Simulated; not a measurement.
## AlH₄ClO: geometry relaxation

The run: geometry relaxation of AlH₄ClO. Method and program: RKS PBE0-D4/def2-SVP.

The input holds or restrains some coordinates. It belongs to a series of runs on one base structure; here: pulled along the bonds that form and break, towards end A. Figures and captions count atoms from 1; the log counts them from 0 in places.

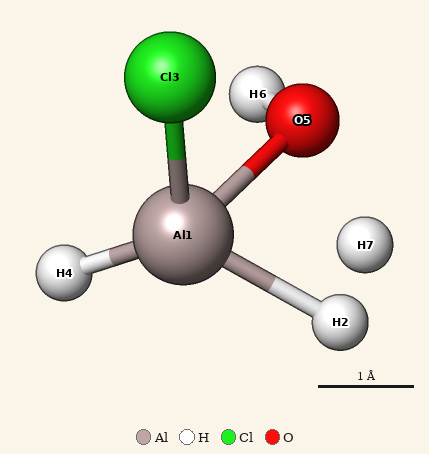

Fig. 1: The starting structure (ball-and-stick view, seen at a tilt; atoms are numbered from 1 in the order of the input). Sticks mark near contacts.

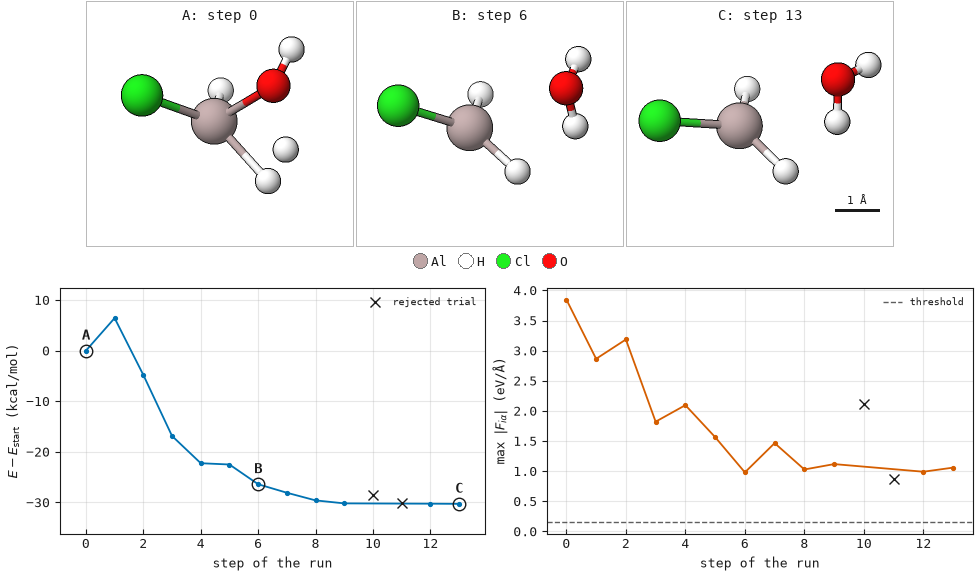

Fig. 2: Frames of the restrained relaxation (ball-and-stick view, seen at a tilt) above the curves, on which the letters mark them (the first geometry is step 0 here and step 1 in the log).

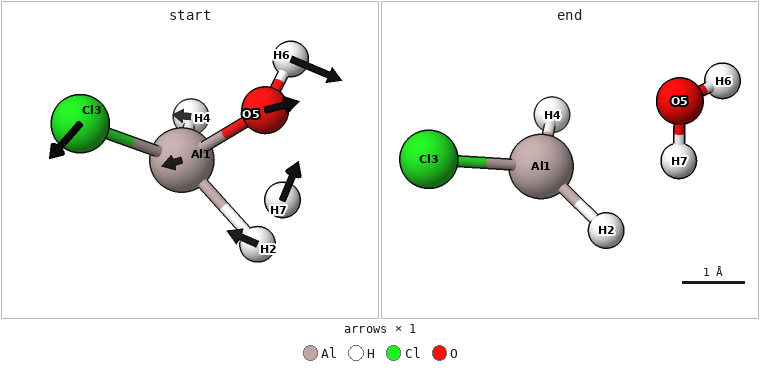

Fig. 3: Before (left) and after (right) the restrained relaxation, at one scale (ball-and-stick view, seen at a tilt). The black arrows give the displacements, at true length. H6 moves most after the best rigid fit: 0.91 Å. Largest moves by element: H 0.91 Å, Cl 0.87 Å, O 0.61 Å, Al 0.36 Å. Among the contacts that change: Al1–O5 2.080 → 2.961 Å, O5–H7 1.511 → 0.986 Å, Al1–H2 1.910 → 1.570 Å, Al1–Cl3 2.230 → 2.101 Å. New bonds form: O5–H7 (1.51 → 0.99 Å). Bonds break: Al1–O5 (2.08 → 2.96 Å). Among the angles that change: H2–Al1–H4 120.0° → 123.5°, H2–Al1–Cl3 120.0° → 117.3°. After 13 geometry steps the energy has fallen by 30.3 kcal/mol. Largest force component: 3.8 eV/Å at the start, 1.1 eV/Å at the end. The line search rejected the trial steps at points 10, 11 (counted from 0) and went back. (Atoms are counted from 1 in the order of the input.)

The input and output of the run follow.

### Input file
```yaml
crystal:
  periodic: [false, false, false]
  atoms:
    - { symbol: Al, position_ang: [0.0, 0.0, 0.0] }
    - { symbol: H, position_ang: [0.0, 0.0, 1.91] }
    - { symbol: Cl, position_ang: [1.9312, 0.0, -1.115] }
    - { symbol: H, position_ang: [-1.351, 0.0, -0.78] }
    - { symbol: O, position_ang: [0.4375, -1.9248, 0.6559] }
    - { symbol: H, position_ang: [-0.1954, -2.5811, 0.2213] }
    - { symbol: H, position_ang: [0.2211, -0.9726, 1.8084] }
basis:
  gaussian: { orbitals: def2-SVP }
hamiltonian:
  xc: pbe0
  dispersion: d4
relax:
  f_tol: 0.15
  max_steps: 25
  restrain:
    - { distance: [0, 4], at: 2.98, k: 30.0 }
    - { distance: [6, 1], at: 1.86, k: 30.0 }
    - { distance: [0, 1], at: 1.56, k: 30.0 }
    - { distance: [6, 4], at: 1.01, k: 30.0 }
```

Launched with:
```bash
dft run input.yaml --threads 1 --pin off --max-ram 2048MiB --backend cpu --events-out ev --progress --plain --runs-dir out
```

### Log
```
The last accepted step is kept in [file] (removed where the run ends without a failure and the disk answers)
Engine: dft, aarch64-unknown-linux-gnu
Functional definition: PBE0
  parameter a = 0.25
  parameter kappa = 0.804
  parameter beta = 0.06672455060314922
  exchange = (1 - a)*pbe_x(kappa = kappa, mu = beta*pi^2/3) + a*exact_x
  correlation = pbe_c(beta = beta)
707 factors; integrals over basis functions are off by at most 3.1e-4 eV
mean field evaluation 1: about -21209.7832 eV, gradient 5.0e1 eV
mean field evaluation 2: about -21156.8765 eV, gradient 1.5e2 eV
mean field evaluation 4: about -21214.6859 eV, gradient 5.9e0 eV
mean field evaluation 8: about -21214.7731 eV, gradient 6.5e-2 eV
mean field -21214.77306657 eV, -779.6285303069 hartree, gradient 1.4e-5 eV, S^2 0.000000; 0 other end points of the search recorded, 0 dependent functions left out
the calculation of the forces begins
reference -21214.77309338 eV, -779.6285312919 hartree; 21, 21 occupied and 49, 49 virtual orbitals, 707 factors
relax step   1: F+E_penalty+E_count = -21214.87772387 eV  Δ(F+E_penalty+E_count) = +0.000e0 eV  max|allowed force component| = 3.848e0 eV/Å  E_restraint = 28.77300910 eV  max|allowed force component, restraints' pulls added| = 3.413e1 eV/Å  Δτ_max = 0.0000 Å  (24 SCF iters, accepted)
  distance Al 0 - O 4 = 2.0800 Å
  distance H 6 - H 1 = 1.0026 Å
  distance Al 0 - H 1 = 1.9100 Å
  distance H 6 - O 4 = 1.5106 Å
these checks for a lower state are left out or cut short: starts, cluster_reference, orbital_swaps, neighbouring_geometries, increment
707 factors; integrals over basis functions are off by at most 4.4e-4 eV
mean field evaluation 16: about -21213.7047 eV, gradient 1.2e1 eV
mean field -21214.49971300 eV, -779.6184847485 hartree, gradient 5.8e-6 eV, S^2 0.000000; 0 other end points of the search recorded, 0 dependent functions left out
[... from here on the field's lines of each further geometry are left out, up to the last ...]
relax step   2: F+E_penalty+E_count = -21214.59841964 eV  Δ(F+E_penalty+E_count) = +2.793e-1 eV  max|allowed force component| = 2.864e0 eV/Å  E_restraint = 13.92898252 eV  max|allowed force component, restraints' pulls added| = 2.402e1 eV/Å  Δτ_max = 0.1950 Å  (30 SCF iters, accepted)
relax step   3: F+E_penalty+E_count = -21215.08536339 eV  Δ(F+E_penalty+E_count) = -4.869e-1 eV  max|allowed force component| = 3.185e0 eV/Å  E_restraint = 4.73747502 eV  max|allowed force component, restraints' pulls added| = 1.333e1 eV/Å  Δτ_max = 0.1949 Å  (30 SCF iters, accepted)
relax step   4: F+E_penalty+E_count = -21215.60867342 eV  Δ(F+E_penalty+E_count) = -5.233e-1 eV  max|allowed force component| = 1.821e0 eV/Å  E_restraint = 0.45912240 eV  max|allowed force component, restraints' pulls added| = 5.506e0 eV/Å  Δτ_max = 0.1923 Å  (26 SCF iters, accepted)
relax step   5: F+E_penalty+E_count = -21215.84233887 eV  Δ(F+E_penalty+E_count) = -2.337e-1 eV  max|allowed force component| = 2.096e0 eV/Å  E_restraint = 0.02877938 eV  max|allowed force component, restraints' pulls added| = 1.991e0 eV/Å  Δτ_max = 0.1946 Å  (26 SCF iters, accepted)
relax step   6: F+E_penalty+E_count = -21215.85335006 eV  Δ(F+E_penalty+E_count) = -1.101e-2 eV  max|allowed force component| = 1.565e0 eV/Å  E_restraint = 0.02798247 eV  max|allowed force component, restraints' pulls added| = 1.631e0 eV/Å  Δτ_max = 0.1997 Å  (27 SCF iters, accepted)
relax step   7: F+E_penalty+E_count = -21216.02253333 eV  Δ(F+E_penalty+E_count) = -1.692e-1 eV  max|allowed force component| = 9.807e-1 eV/Å  E_restraint = 0.01123181 eV  max|allowed force component, restraints' pulls added| = 8.929e-1 eV/Å  Δτ_max = 0.2000 Å  (26 SCF iters, accepted)
relax step   8: F+E_penalty+E_count = -21216.09548789 eV  Δ(F+E_penalty+E_count) = -7.295e-2 eV  max|allowed force component| = 1.466e0 eV/Å  E_restraint = 0.01558976 eV  max|allowed force component, restraints' pulls added| = 1.240e0 eV/Å  Δτ_max = 0.1946 Å  (25 SCF iters, accepted)
relax step   9: F+E_penalty+E_count = -21216.16094386 eV  Δ(F+E_penalty+E_count) = -6.546e-2 eV  max|allowed force component| = 1.028e0 eV/Å  E_restraint = 0.01333619 eV  max|allowed force component, restraints' pulls added| = 5.086e-1 eV/Å  Δτ_max = 0.2000 Å  (25 SCF iters, accepted)
relax step  10: F+E_penalty+E_count = -21216.18660513 eV  Δ(F+E_penalty+E_count) = -2.566e-2 eV  max|allowed force component| = 1.118e0 eV/Å  E_restraint = 0.01733185 eV  max|allowed force component, restraints' pulls added| = 1.478e-1 eV/Å  Δτ_max = 0.2000 Å  (25 SCF iters, accepted)
relax step  11: F+E_penalty+E_count = -21216.11262547 eV  Δ(F+E_penalty+E_count) = +7.398e-2 eV  max|allowed force component| = 2.111e0 eV/Å  E_restraint = 0.01184189 eV  max|allowed force component, restraints' pulls added| = 1.956e0 eV/Å  Δτ_max = 0.1951 Å  (25 SCF iters, rejected (line search))
relax step  12: F+E_penalty+E_count = -21216.18169575 eV  Δ(F+E_penalty+E_count) = +4.909e-3 eV  max|allowed force component| = 8.720e-1 eV/Å  E_restraint = 0.01424131 eV  max|allowed force component, restraints' pulls added| = 6.367e-1 eV/Å  Δτ_max = 0.0953 Å  (26 SCF iters, rejected (line search))
relax step  13: F+E_penalty+E_count = -21216.18924039 eV  Δ(F+E_penalty+E_count) = -2.635e-3 eV  max|allowed force component| = 9.912e-1 eV/Å  E_restraint = 0.01603618 eV  max|allowed force component, restraints' pulls added| = 2.122e-1 eV/Å  Δτ_max = 0.0447 Å  (23 SCF iters, accepted)
the calculation of the forces begins
reference -21216.11050306 eV, -779.6776801913 hartree; 21, 21 occupied and 49, 49 virtual orbitals, 707 factors
relax step  14: F+E_penalty+E_count = -21216.19067084 eV  Δ(F+E_penalty+E_count) = -1.430e-3 eV  max|allowed force component| = 1.060e0 eV/Å  E_restraint = 0.01641633 eV  max|allowed force component, restraints' pulls added| = 9.639e-2 eV/Å  Δτ_max = 0.0321 Å  (22 SCF iters, accepted)
  distance Al 0 - O 4 = 2.9610 Å
  distance H 6 - H 1 = 1.8679 Å
  distance Al 0 - H 1 = 1.5703 Å
  distance H 6 - O 4 = 0.9862 Å
707 factors; integrals over basis functions are off by at most 7.8e-4 eV
mean field -21216.11047560 eV, -779.6776791820 hartree, gradient 7.1e-5 eV, S^2 0.000000; 1 other end points of the search recorded, 0 dependent functions left out
the calculation of the forces begins
reference -21216.11050306 eV, -779.6776801913 hartree; 21, 21 occupied and 49, 49 virtual orbitals, 707 factors
Total energy: -21216.19069831 eV, -779.6806273122 hartree
Atom 0 at     0.104146     0.299926    -0.141744 Å, force    -0.064136    -0.500310    -0.103149 eV/Å
Atom 1 at     0.184623     0.156322     1.419891 Å, force    -0.009791     0.204556     0.285239 eV/Å
Atom 2 at     1.845446     0.911172    -1.144983 Å, force     0.061271     0.014607    -0.032868 eV/Å
Atom 3 at    -1.239911     0.154581    -0.963123 Å, force     0.037699     0.002812     0.029176 eV/Å
Atom 4 at     0.354283    -2.444783     0.940715 Å, force    -0.076996     1.059523     0.254240 eV/Å
Atom 5 at    -0.516151    -2.855771     1.004179 Å, force     0.000415     0.001512     0.002644 eV/Å
Atom 6 at     0.310964    -1.699948     1.585665 Å, force     0.051539    -0.782700    -0.435282 eV/Å
Dipole moment:    -0.499649    -0.117121     0.359394 e Å
```

### Trajectory as extended XYZ (Å, eV, eV/Å), 14 frames, from step=1 to step=14
```
7
Properties=species:S:1:pos:R:3:forces:R:3 step=1 energy=-21214.87772
Al    0.0000    0.0000    0.0000    2.5783  -3.8481   0.1125
H     0.0000    0.0000    1.9100    0.3700  -0.4422  -0.2272
Cl    1.9312    0.0000   -1.1150   -1.2374   0.9072   0.7080
H    -1.3510    0.0000   -0.7800   -0.3099   0.5942   0.2185
O     0.4375   -1.9248    0.6559   -1.9319   1.3710  -0.6155
H    -0.1954   -2.5811    0.2213    1.1237   1.1235   1.2528
H     0.2211   -0.9726    1.8084   -0.5928   0.2944  -1.4491
7
Properties=species:S:1:pos:R:3:forces:R:3 step=2 energy=-21214.59842
Al   -0.0096    0.1143    0.0225    2.2215  -2.7369   0.6284
H    -0.0266    0.1289    1.8473    0.2761  -0.0936  -1.0086
Cl    1.9186    0.0099   -1.1075   -1.3295   0.7648   0.7555
H    -1.3535    0.0071   -0.7774   -0.1641   0.3841   0.1106
O     0.4492   -2.0145    0.7578   -0.7927   2.7288   0.6824
H    -0.1900   -2.5778    0.2307    0.4147   0.9298   1.6960
H     0.2553   -1.1465    1.7272   -0.6261  -1.9770  -2.8643
7
Properties=species:S:1:pos:R:3:forces:R:3 step=3 energy=-21215.08536
Al   -0.0199    0.2486    0.0412    1.7870  -2.0086   0.4224
H    -0.0440    0.2331    1.7737    0.1268   0.4810  -1.1724
Cl    1.9023    0.0179   -1.0983   -1.3955   0.7464   0.8005
H    -1.3536    0.0093   -0.7772    0.0100   0.3405   0.0648
O     0.4729   -2.0958    0.8552   -0.5624   2.2730   0.8954
H    -0.1900   -2.5672    0.2558    0.5350   1.3529   2.0831
H     0.2757   -1.3244    1.6503   -0.5009  -3.1851  -3.0938
7
Properties=species:S:1:pos:R:3:forces:R:3 step=4 energy=-21215.60867
Al   -0.0239    0.3920    0.0477    1.2475  -1.8213  -0.6061
H    -0.0394    0.3128    1.6555    0.0868   0.5905  -0.2531
Cl    1.8612    0.0487   -1.0741   -1.2007   0.7573   0.7050
H    -1.3464    0.0222   -0.7768    0.1500   0.4378   0.0965
O     0.5047   -2.2204    0.9584   -0.0960  -0.2122  -1.0060
H    -0.1848   -2.5315    0.3127    0.5649   0.9325   1.5642
H     0.2720   -1.5023    1.5773   -0.7526  -0.6846  -0.5005
7
Properties=species:S:1:pos:R:3:forces:R:3 step=5 energy=-21215.84234
Al   -0.0280    0.3314   -0.0336    2.0956  -0.5908   0.4075
H     0.0211    0.3154    1.5319    0.0133   0.2875   0.3147
Cl    1.8191    0.2367   -1.1024   -0.4730   0.2781   0.2015
H    -1.3052    0.1857   -0.7692   -1.4224  -0.0490  -0.9013
O     0.4978   -2.3585    1.0821   -0.0732   0.7149  -0.1455
H    -0.1527   -2.6234    0.4094    0.0006   0.3241   0.6564
H     0.1912   -1.5659    1.5824   -0.1409  -0.9648  -0.5334
7
Properties=species:S:1:pos:R:3:forces:R:3 step=6 energy=-21215.85335
Al    0.0689    0.3284   -0.0376   -1.5654  -0.5517  -0.9008
H     0.0940    0.2879    1.5192   -0.0012   0.1821   0.4082
Cl    1.8443    0.3791   -1.1116    0.3322   0.1642  -0.2262
H    -1.4447    0.2591   -0.8917    1.4199   0.0680   0.7644
O     0.5140   -2.4092    1.1139   -0.4096   1.3554   0.1012
H    -0.1917   -2.7202    0.5303   -0.0602   0.0376   0.2891
H     0.1586   -1.6035    1.5780    0.2843  -1.2555  -0.4359
7
Properties=species:S:1:pos:R:3:forces:R:3 step=7 energy=-21216.02253
Al    0.0720    0.3507   -0.1069   -0.4682  -0.8043  -0.1790
H     0.0984    0.1459    1.4460    0.0139   0.5134   0.3246
Cl    1.8554    0.5244   -1.1946    0.0437   0.1720  -0.0514
H    -1.3574    0.2620   -0.8772    0.5364   0.1034   0.1615
O     0.5114   -2.3470    1.0862   -0.7368   0.9807   0.2973
H    -0.2520   -2.7025    0.6065    0.1076  -0.0454   0.2825
H     0.1157   -1.7119    1.7405    0.5034  -0.9198  -0.8355
7
Properties=species:S:1:pos:R:3:forces:R:3 step=8 energy=-21216.09549
Al    0.0623    0.3526   -0.0982    0.1881  -0.8026   0.0216
H     0.0832    0.1949    1.4681    0.0366   0.3879   0.2454
Cl    1.8558    0.5577   -1.1801   -0.0420   0.1524   0.0407
H    -1.3060    0.2679   -0.8712   -0.0569   0.0699  -0.1096
O     0.4976   -2.3477    1.0155   -1.4657   0.7367   0.1058
H    -0.3017   -2.8516    0.7213    0.9115   0.6364   0.5255
H     0.1523   -1.6523    1.6452    0.4285  -1.1807  -0.8293
7
Properties=species:S:1:pos:R:3:forces:R:3 step=9 energy=-21216.16094
Al    0.0963    0.2997   -0.1267    0.0764  -0.4133  -0.0751
H     0.1377    0.1814    1.4395    0.0415   0.2233   0.2658
Cl    1.8513    0.7568   -1.1981   -0.0315  -0.0045   0.0627
H    -1.2751    0.2596   -0.9070   -0.0003  -0.0647  -0.0467
O     0.4420   -2.4081    1.0176   -0.7244   1.0284   0.1863
H    -0.3833   -2.8934    0.8457    0.3338   0.1978   0.1597
H     0.1746   -1.6746    1.6297    0.3045  -0.9669  -0.5528
7
Properties=species:S:1:pos:R:3:forces:R:3 step=10 energy=-21216.18660
Al    0.1154    0.3246   -0.1278   -0.0477  -0.6326  -0.1757
H     0.1907    0.1725    1.4331    0.0274   0.2424   0.2921
Cl    1.8499    0.9106   -1.1642    0.0074   0.0305   0.0249
H    -1.2249    0.1152   -0.9395    0.0179   0.0750   0.0106
O     0.3404   -2.4311    0.9239   -0.0460   1.1178   0.3457
H    -0.5097   -2.8803    1.0002   -0.0143   0.0330  -0.0052
H     0.2816   -1.6900    1.5750    0.0553  -0.8660  -0.4924
7
Properties=species:S:1:pos:R:3:forces:R:3 step=11 energy=-21216.11263 accepted=F
Al    0.1016    0.2762   -0.1341    0.0538  -0.3795  -0.0884
H     0.1822    0.1537    1.4293   -0.0194   0.2474   0.2687
Cl    1.8341    0.8484   -1.1864   -0.0230  -0.0233   0.0279
H    -1.2657    0.1733   -0.9300    0.0763  -0.0692   0.0325
O     0.4309   -2.4323    1.0282   -2.1112   0.4060  -0.2010
H    -0.4889   -2.7982    0.8244    1.8523   0.6975   0.5283
H     0.2491   -1.6995    1.6691    0.1713  -0.8790  -0.5681
7
Properties=species:S:1:pos:R:3:forces:R:3 step=12 energy=-21216.18170 accepted=F
Al    0.1075    0.2911   -0.1359    0.0284  -0.4877  -0.1351
H     0.1917    0.1559    1.4261   -0.0082   0.2189   0.2854
Cl    1.8424    0.9167   -1.1531   -0.0292  -0.0111   0.0148
H    -1.2399    0.1124   -0.9463    0.0479   0.0091   0.0197
O     0.3679   -2.4494    0.9593   -0.7168   0.8720   0.2392
H    -0.5430   -2.8060    0.9507    0.6325   0.2314   0.0436
H     0.3168   -1.6991    1.5998    0.0454  -0.8326  -0.4676
7
Properties=species:S:1:pos:R:3:forces:R:3 step=13 energy=-21216.18924
Al    0.1104    0.3005   -0.1368    0.0171  -0.5042  -0.1310
H     0.1927    0.1615    1.4251    0.0019   0.2167   0.2856
Cl    1.8461    0.9158   -1.1579   -0.0188  -0.0060   0.0160
H    -1.2368    0.1281   -0.9452    0.0265   0.0156   0.0061
O     0.3592   -2.4429    0.9493   -0.3067   0.9912   0.2628
H    -0.5218   -2.8453    0.9753    0.2008   0.0824   0.0003
H     0.2935   -1.6962    1.5909    0.0791  -0.7958  -0.4398
7
Properties=species:S:1:pos:R:3:forces:R:3 step=14 energy=-21216.19067
Al    0.1041    0.2999   -0.1417   -0.0641  -0.5003  -0.1031
H     0.1846    0.1563    1.4199   -0.0098   0.2046   0.2852
Cl    1.8454    0.9112   -1.1450    0.0613   0.0146  -0.0329
H    -1.2399    0.1546   -0.9631    0.0377   0.0028   0.0292
O     0.3543   -2.4448    0.9407   -0.0770   1.0595   0.2542
H    -0.5162   -2.8558    1.0042    0.0004   0.0015   0.0026
H     0.3110   -1.6999    1.5857    0.0515  -0.7827  -0.4353
```

### Results in brief

| quantity | value |
| --- | --- |
| outcome | converged under the restraints of the input |
| total energy | −21216.1907 eV |
| mean-field energy | −21216.1105 eV |
| largest force (length of the vector) at the end, held atoms and coordinates included | 1.092 eV/Å |
| hardware | 1 thread of Arm Neoverse V1, 24 GiB of memory available, shared host |
| wall time | 34 s |
| peak memory | 0.14 GiB |
